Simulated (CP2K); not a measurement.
# Tetrafluoroethylene: bond lengths and angles

Tetrafluoroethylene (C₂F₄), its geometry optimised with PBE in CP2K.

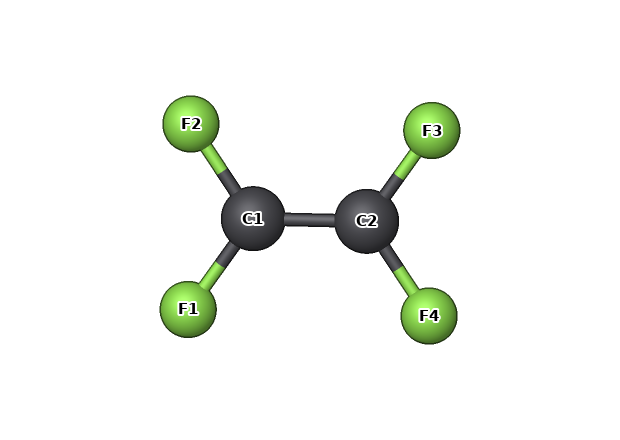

All atoms lie in one plane, to within 0.01 Å.

```
 bond  length (Å)
F1–C1       1.341
C1–F2       1.337
C1–C2       1.343
C2–F3       1.341
C2–F4       1.337
```

| angle | degrees |
| --- | --- |
| F1–C1–F2 | 111.2 |
| F1–C1–C2 | 124.9 |
| F2–C1–C2 | 123.9 |
| C1–C2–F3 | 124.9 |
| C1–C2–F4 | 123.9 |
| F3–C2–F4 | 111.2 |

Cost of the run (CP2K, relaxation, PBE, C2F4, 6 atoms, basis TZV2P-MOLOPT): 56 s of wall time on 2 threads of Arm Neoverse V1, shared host.
